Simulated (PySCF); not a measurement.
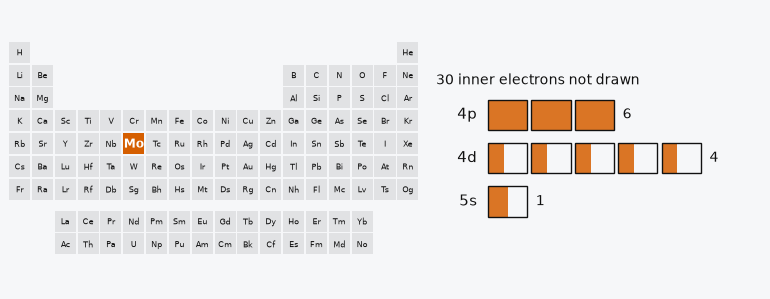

Fig. 1: Left, the place of molybdenum in the periodic table; right, the outer shells of the nominal configuration: a box for each of the 2l + 1 orbitals, shaded by the share of the shell that is filled, with the electron count at the right.

## Run report: Mo⁺, atomic calculation

- system: Mo⁺, configuration 1s2 2s2 2p6 3s2 3p6 3d10 4s2 4p6 4d4 5s1, multiplicity 4.
- method: unrestricted wB97X-V, aug-cc-pwCVTZ-PP with ECP28, scalar-relativistic core potential (PySCF)

**The input**
```python
from pyscf import gto, scf, dft, mp, cc
mol = gto.M(atom="Mo 0 0 0", charge=1, spin=3, symmetry="D2h",
            basis="aug-cc-pwCVTZ-PP",
            ecp="aug-cc-pwCVTZ-PP")
mf = dft.UKS(mol, xc="WB97X_V")
mf.irrep_nelec = {'Ag': (2, 2), 'B1g': (1, 0), 'B2g': (1, 0), 'B3g': (1, 0), 'B1u': (1, 1), 'B2u': (1, 1), 'B3u': (1, 1)}
mf.kernel()
```

The script is an equivalent of what the driver set up; the driver started from orbitals of its own, so the log can be shorter than this script's would be, and it computed the properties (radii, ⟨L²⟩, response) afterwards. It held the occupations shell by shell, which the script's counts by irreducible representation don't always enforce.

**The program's output (extracts)**
```
damping factor = 0
level_shift factor = 0
DIIS = <class 'pyscf.scf.diis.CDIIS'>
diis_start_cycle = 1
diis_space = 10
diis_damp = 0
SCF conv_tol = 1e-09
SCF conv_tol_grad = None
number electrons alpha = 8  beta = 5
XC functionals = WB97X_V
    N. Mardirossian and M. Head-Gordon.,  Phys. Chem. Chem. Phys. 16, 9904-9924 (2014)
NLC functional = WB97X_V
cycle= 1 E= -67.4791017625647  delta_E= -0.00751  |g|= 0.0229  |ddm|= 0.246
cycle= 2 E= -67.479980050368  delta_E= -0.000878  |g|= 0.00919  |ddm|= 0.0626
cycle= 3 E= -67.4804688770664  delta_E= -0.000489  |g|= 0.00747  |ddm|= 0.0462
cycle= 4 E= -67.4808000716888  delta_E= -0.000331  |g|= 0.00732  |ddm|= 0.0317
cycle= 5 E= -67.4809461337145  delta_E= -0.000146  |g|= 0.00738  |ddm|= 0.0138
cycle= 6 E= -67.4792675873456  delta_E= 0.00168  |g|= 0.00793  |ddm|= 0.168
cycle= 7 E= -67.477415788025  delta_E= 0.00185  |g|= 0.0185  |ddm|= 0.232
cycle= 8 E= -67.476986044824  delta_E= 0.00043  |g|= 0.0304  |ddm|= 0.0303
cycle= 9 E= -67.4770268637024  delta_E= -4.08e-05  |g|= 0.00344  |ddm|= 0.121
cycle= 10 E= -67.4767344080947  delta_E= 0.000292  |g|= 0.00522  |ddm|= 0.137
cycle= 11 E= -67.4766270061371  delta_E= 0.000107  |g|= 0.013  |ddm|= 0.0471
cycle= 12 E= -67.4766581901169  delta_E= -3.12e-05  |g|= 0.0115  |ddm|= 0.0159
cycle= 13 E= -67.4767114709244  delta_E= -5.33e-05  |g|= 0.00303  |ddm|= 0.0218
cycle= 14 E= -67.4767040578002  delta_E= 7.41e-06  |g|= 0.00108  |ddm|= 0.0429
cycle= 15 E= -67.47670459134  delta_E= -5.34e-07  |g|= 7.74e-05  |ddm|= 0.00471
cycle= 16 E= -67.4767045954335  delta_E= -4.09e-09  |g|= 1.56e-05  |ddm|= 0.000234
cycle= 17 E= -67.4767045953701  delta_E= 6.34e-11  |g|= 3.78e-06  |ddm|= 0.00017
converged SCF energy = -67.4767045953701  <S^2> = 4.6709773  2S+1 = 4.4366552
```

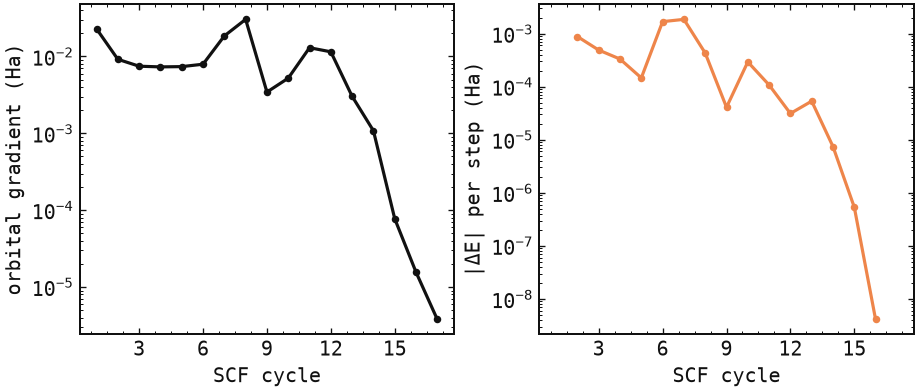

Fig. 2: Convergence: orbital gradient and change of the energy from step to step (the smallest changes aren't drawn) against the SCF cycle. The residual falls unevenly and jumps up by a factor of two or more twice on the way down. It goes from 0.023 to 3.8×10⁻⁶ in 17 steps.

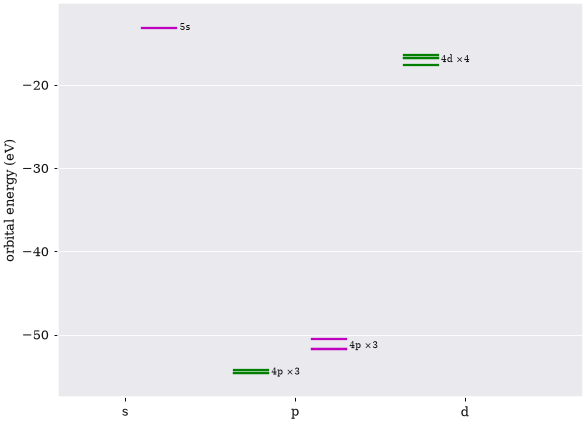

Fig. 3: Orbital energies of the mean field, from the top down to −54.6 eV, by angular momentum, α spin at the left of each column and β at the right; ×n counts the orbitals under one label. The highest filled orbital is 5s β at −13.1 eV, the lowest empty one d α at −8.56 eV.

**Key numbers**

```tsv
quantity	value
outcome	converged
total energy (valence electrons, under a core potential)	−67.476705 hartree
⟨S²⟩	4.671
⟨L²⟩	7.25
SCF iterations	17
hardware	1 CPU thread, shared host
CPU time	11 s (integrals apart)
```

**Notes**

This is not the ground configuration of the species. ⟨S²⟩ is 4.67 where a pure state of this multiplicity has 3.75, so the determinant is spin-contaminated. ⟨L²⟩ departs from that of the intended term, so the determinant mixes terms.
